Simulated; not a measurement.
## Single-point calculation, with input and output: Si

System: Si (slab, 4 atoms in the cell).
Method: DFT, PBE, dispersion d3bj, plane waves, PAW, no spin polarisation.

Figures and captions count atoms from 1; the log counts them from 0 in places.

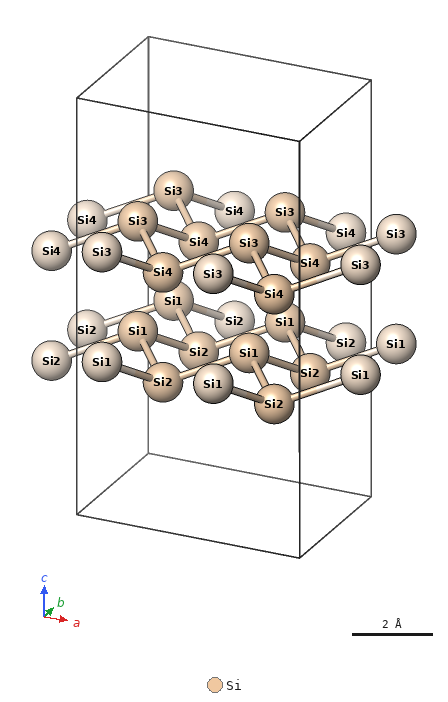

Fig. 1: The structure (ball-and-stick view of the 2 × 2 repeat of the cell, with the vacuum cut short, seen slightly off an axis; neighbours outside the cell are drawn fainter; atoms are numbered from 1 in the order of the input). Near neighbours in the crystal (not all of them lie inside the picture): Si has 3 Si at 2.38 Å.

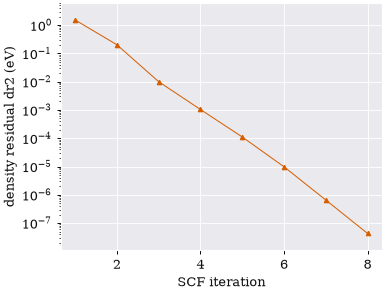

Fig. 2: Convergence of the self-consistent field: density residual dr2 against the SCF iteration. The residual falls at every step.

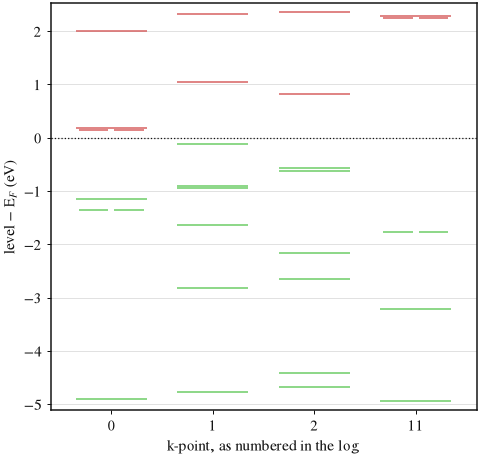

Fig. 3: Kohn–Sham levels near the Fermi level (dotted) at the few k-points that the log prints; levels within 0.02 eV of each other stand side by side. The system is metallic on the full mesh.

The input and output of the run follow.

Input:
```yaml
crystal:
  lattice:
    - [3.8472023582, 0.0, 0.0]
    - [-1.9236011791, 3.3317749757, 0.0]
    - [0.0, 0.0, 18.4446971475]
  atoms:
    - { symbol: Si, position: [0.3333333333, 0.6666666667, 0.2905649873] }
    - { symbol: Si, position: [0.6666666667, 0.3333333333, 0.243972561] }
    - { symbol: Si, position: [0.3333333333, 1.6666666667, 0.4430898382] }
    - { symbol: Si, position: [0.6666666667, 1.3333333333, 0.3964666929] }
basis:
  ecutwfc: 420
kpoints:
  mp_grid: { grid: [9, 9, 1] }
hamiltonian:
  xc: pbe
  dispersion: d3bj
scf:
  occupations: { method: fermi_dirac, width: 0.1 }
  initial_density: { chi_scale: 0.0 }
output:
  forces: true
  eigenvalues: true
efield:
  axis: 3
  dipole_correction: true
  ramp_width: 0.04
```

Launched with:
```bash
dft run input.yaml --threads 1 --pin off --max-ram 3072MiB --backend cpu --events-out ev --progress --plain --runs-dir out
```

The program's output:
```
Engine: dft, x86_64-unknown-linux-gnu
Pseudopotentials: kind: paw
Pseudopotential: Si, paw, valence charge 4, recommended cutoff 420 eV (normal), Si.paw
Functional definition: PBE
  parameter kappa = 0.804
  parameter beta = 0.06672455060314922
  exchange = pbe_x(kappa = kappa, mu = beta*pi^2/3)
  correlation = pbe_c(beta = beta)
Crystal: 4 atoms, lattice volume = 236.424 Å³
Basis set: ecut = 420 eV, 4621 PW (Γ), exchange–correlation on 54×54×250 points (8 copies of the dense FFT grid, shifted against one another)
Bands: 12, of which v1, the nominal top of the filled ones, is band 8 counted from 1 (7 counted from 0)
Symmetry: 6 space group operations
Space group: P3m1 (ITA 156), of the structure as read, at distance tolerance 6.2e-5 Å
k-points: 12 of 81 (time reversal used)
Non-local potential: Si, projectors of the file, l = 0: 2, l = 1: 2, l = 2: 2
PAW form: soft (Blöchl's): semilocal exchange-correlation on the pseudo side does not see the compensation charge
PAW one-centre angular grid: Si, 110 points (default); XC on 64 Gauss nodes
Initial density: superposition of atomic densities (chi_scale 0, normalization cell)
Initial wavefunctions: pseudopotential atomic-orbital guess
Functional: x = pbe(κ = 0.804, μ = 0.2195149727645171), c = pbe(β = 0.06672455060314922)
SCF iter   1: F=—  HF=-2542.528746 eV  |F-HF|=—  |Δ(HF+E_count)|=         —  Δρ=2.25e-2  dr2=1.52e0  ethr=3.10e-3  p=-0.000 e·Å  D=-2.26e-7 V/Å  ΔV_dip=0.00 eV  dr2_dipole=7.09e-8  V_vac-E_F(+/−)=6.31/6.31 eV  ⟨swp⟩=8.2  Hψ=1225  notcnv=0
efield: sawtooth ramp at fractional position 0.8235 (placed from the atoms, in the widest stretch of the axis that holds none; the zero of the levels goes with the place), width 0.0400; the density the first Hamiltonian is built on has a dipole p = -0.000 e·Å; the dipole correction subtracts the counter field D = -2.26e-7 V/Å, which shifts the + side's vacuum level by +0.00 eV against the − side's; the planar-averaged density in the ramp window peaks in size at 4.0e-8 e/Å³
preconditioner: auto → LDOS  [metal: Δε(μ)=0.029 eV  Ē_g=7.309 eV  σ=0.100 eV  W_gap=0.07  n_scr=10 (ndim 8)  ℏωp=9.7 eV  f_vac=0.545  D(μ)=1.45/eV (n_scr^D=6)  β→1.0]
SCF iter   2: F=—  HF=-2542.183220 eV  |F-HF|=—  |Δ(HF+E_count)|=   3.46e-1  Δρ=7.85e-3  dr2=2.02e-1  ethr=3.10e-3  p=-0.000 e·Å  D=-2.87e-5 V/Å  ΔV_dip=0.00 eV  dr2_dipole=1.78e-7  V_vac-E_F(+/−)=4.78/4.78 eV  ⟨swp⟩=3.2  Hψ=417  notcnv=0
SCF iter   3: F=—  HF=-2542.143838 eV  |F-HF|=—  |Δ(HF+E_count)|=   3.94e-2  Δρ=1.24e-3  dr2=1.00e-2  ethr=1.26e-3  p=-0.000 e·Å  D=-3.15e-5 V/Å  ΔV_dip=0.00 eV  dr2_dipole=7.23e-9  V_vac-E_F(+/−)=5.03/5.03 eV  ⟨swp⟩=2.6  Hψ=288  notcnv=0
SCF iter   4: F=—  HF=-2542.142568 eV  |F-HF|=—  |Δ(HF+E_count)|=   1.27e-3  Δρ=3.48e-4  dr2=1.04e-3  ethr=6.27e-5  p=-0.000 e·Å  D=-2.33e-5 V/Å  ΔV_dip=0.00 eV  dr2_dipole=6.31e-9  V_vac-E_F(+/−)=4.91/4.91 eV  ⟨swp⟩=2.4  Hψ=330  notcnv=0
SCF iter   5: F=—  HF=-2542.142541 eV  |F-HF|=—  |Δ(HF+E_count)|=   2.73e-5  Δρ=1.30e-4  dr2=1.11e-4  ethr=6.47e-6  p=-0.000 e·Å  D=-3.85e-5 V/Å  ΔV_dip=0.00 eV  dr2_dipole=7.58e-9  V_vac-E_F(+/−)=4.92/4.92 eV  ⟨swp⟩=2.4  Hψ=219  notcnv=0
SCF iter   6: F=—  HF=-2542.142569 eV  |F-HF|=—  |Δ(HF+E_count)|=   2.79e-5  Δρ=4.31e-5  dr2=9.80e-6  ethr=6.94e-7  p=-0.000 e·Å  D=-2.27e-5 V/Å  ΔV_dip=0.00 eV  dr2_dipole=5.17e-9  V_vac-E_F(+/−)=4.92/4.92 eV  ⟨swp⟩=2.7  Hψ=238  notcnv=0
SCF iter   7: F=—  HF=-2542.142526 eV  |F-HF|=—  |Δ(HF+E_count)|=   4.25e-5  Δρ=1.05e-5  dr2=6.55e-7  ethr=6.13e-8  p=-0.000 e·Å  D=-4.22e-5 V/Å  ΔV_dip=0.00 eV  dr2_dipole=1.09e-8  V_vac-E_F(+/−)=4.92/4.92 eV  ⟨swp⟩=2.5  Hψ=242  notcnv=0
SCF iter   8: F=-2542.142526 eV  HF=-2542.142526 eV  |F-HF|=4.35e-8  |Δ(HF+E_count)|=   3.66e-7  Δρ=1.77e-6  dr2=4.30e-8  ethr=6.25e-10  p=-0.000 e·Å  D=-1.70e-5 V/Å  ΔV_dip=0.00 eV  dr2_dipole=1.60e-8  V_vac-E_F(+/−)=4.92/4.92 eV  ⟨swp⟩=8.6  Hψ=870  notcnv=0
WARN: dispersion: an atom stands within reach of a switch of its C6 between two reference coordination numbers of its element: through that C6 alone, e_disp changes by 0.025 eV or more while the distances to its neighbours run over a stretch of 0.05 Å that contains this geometry (sites counted from 0 in the run's list of atoms or, in a supercell that it derives, in that cell's: here a list of 4) — site 1 (Si): coordination number 3.340 (about 3.18 to 3.50 with every neighbour 0.05 Å farther or nearer), switch near 3.404 between the references 2.941 (weight 0.62) and 3.868 (weight 0.38), e_disp changing by some 0.03 eV; site 2 (Si): coordination number 3.339 (about 3.18 to 3.49 with every neighbour 0.05 Å farther or nearer), switch near 3.404 between the references 2.941 (weight 0.62) and 3.868 (weight 0.38), e_disp changing by some 0.03 eV; some 0.05 eV in sum. This is how the published method behaves, and the energy and the forces stay consistent. Where you compare this geometry's total energy with another's, compare their components.e_disp too, and, where the geometries are yours to choose, keep both on one side of the switch, which a site's coordination number tells: a relaxation that ends in reach of it can search the other side under relax.adjacent_minimum: search, except where no move that the cell, the constraints and the symmetry allow carries the atom there
SCF 1 converged in 8 iterations: F = -2542.142526 eV  dr2 = 4.30e-8
  greatest PAW one-centre occupation: 0.678 electrons in one spin orbital (limit 2), on the Si atom at site 2 (counted from 0), in its partial waves of l = 0
SCF converged after 8 iterations
Free energy (F): -2542.142526 eV
Harris-Foulkes:  -2542.142526 eV  (|F-HF|=4.35e-8)
Internal energy: -2542.107715 eV  (E = F + TS)
E sigma→0 (E₀):  -2542.125121 eV
Entropy (-TS):   -0.034811 eV (-8.703 meV/atom)
Fermi energy:    -1.108413 eV
Dipole field:    D = -0.000174 V/Å  (p = -0.000227 e·Å, saw-weighted, corrected)
Work function:   Φ+ = 4.9175 eV   Φ− = 4.9143 eV
Levels:          The Fermi level and band energies are counted from a zero that moves with the ramp; work functions are not
--- Per-component energies (eV) ---
  E_band       = -94.554793
  E_kinetic    = 155.634214
  E_local      = -2830.726961  (includes V_loc(G=0)·N_el)
  E_nonlocal   = 102.977751
  E_hartree    = 1334.778273
  E_xc         = -218.262065
  E_vxc        = -183.438377  (∫ρ·V_xc dr)
  E_paw        = -2049.667272  (= ΣΔE_a)
  E_vpaw       = -8.554773  (= ΣTr[D̂ρ^β])
  E_aug_tail   = 0.000027  (compensation charges beyond the density's cutoff)
  E_efield     = 0.000000  (sawtooth field / dipole correction)
  E_vefield    = -0.000000  (∫n·V_field dr)
  E_ewald      = 964.138385
  E_disp       = -0.980068  (pairwise vdW)
  E_smearing   = -0.034811  (= −TS)
  E_closure    = -0.000000  (closes the sum)
  Σ components = -2542.142526   (vs F -2542.142526, Δ=0.00e0)
--- Forces (eV/Å), atoms counted from 1 ---
  atom   1  Si    -0.00000000    -0.00000000     0.03650787
  atom   2  Si     0.00000000     0.00000000     0.02260064
  atom   3  Si    -0.00000000    -0.00000000    -0.02545666
  atom   4  Si     0.00000000     0.00000000    -0.03356645
  max |Σ_I F_I| component: 8.54e-5 eV/Å
--- Band table (eV; the first three rows and the last of 12) ---
  k-point 0: bands = ["-13.0479", "-11.0071", "-6.0162", "-2.4691", "-2.4691", "-2.2629", "-0.9702", "-0.9702", "-0.9280", "0.8902", "1.4611", "1.4611"]
  k-point 1: bands = ["-12.9022", "-10.8624", "-5.8839", "-3.9240", "-2.7482", "-2.0609", "-2.0083", "-1.2270", "-0.0693", "1.2205", "1.5501", "2.0212"]
  k-point 2: bands = ["-12.4711", "-10.4345", "-5.7809", "-5.5142", "-3.7647", "-3.2773", "-1.7241", "-1.6861", "-0.2832", "1.2492", "1.5004", "2.3331"]
  k-point 11: bands = ["-9.7522", "-9.7515", "-7.7266", "-7.7263", "-6.0415", "-4.3315", "-2.8770", "-2.8768", "1.1318", "1.1326", "1.1770", "4.4864"]
```

Results in brief:

```tsv
quantity	value
outcome	converged
electrons treated	16
free energy	−2542.1425 eV
Fermi energy	−1.108 eV
gap on the k-point mesh	none (metallic)
largest force (length of the vector)	0.037 eV/Å
hardware	1 thread of Intel Xeon @ 2.90GHz (Ice Lake), 32 GiB of memory available, shared host
wall time	3.8 s
peak memory	0.39 GiB
```

Notes:

Settings chosen away from the usual ones: scf.initial_density.chi_scale set to 0.0; scf.occupations.method set to fermi_dirac (from gaussian).
